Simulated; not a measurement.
```yaml
crystal:
  periodic: [false, false, false]
  atoms:
    - {symbol: C, position_ang: [-0.712193, 0.523037, -0.285539]}
    - {symbol: Al, position_ang: [0.844416, -0.630879, -0.328760]}
    - {symbol: Cl, position_ang: [0.890629, -2.348305, 0.887372]}
    - {symbol: H, position_ang: [-0.538844, 1.590278, -0.112359]}
    - {symbol: H, position_ang: [-1.598412, 0.225680, 0.277738]}
    - {symbol: H, position_ang: [-0.974353, 0.392812, -1.557286]}
    - {symbol: H, position_ang: [2.119685, -0.381754, -1.225531]}
basis:
  gaussian: {orbitals: def2-TZVPP}
hamiltonian: {xc: r2scan, dispersion: d4}
```

Geometry: moved along internal coordinates away from the minimum.

What structure does this define?

Formula CH4AlCl. As SMILES it reads `[CH3][AlH][Cl]`. Coordination, clear cases only: 1 Al trigonal planar.

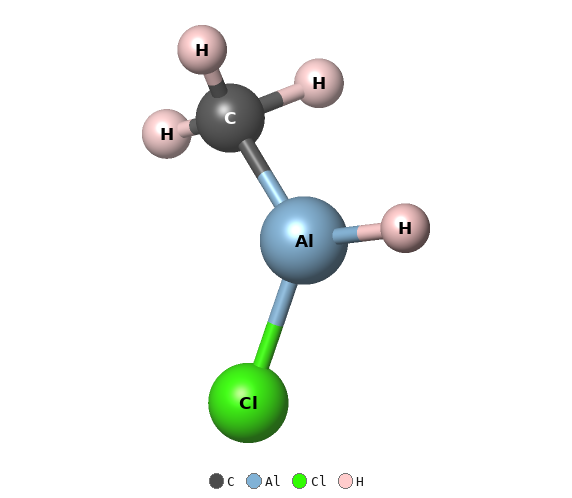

Figure made from data computed with an electronic-structure code.

Run time: the r2SCAN-D4/def2-TZVPP run behind this (7 atoms in its input) took 2.3 s of wall time on 2 threads (processor not recorded). The program was a development build.
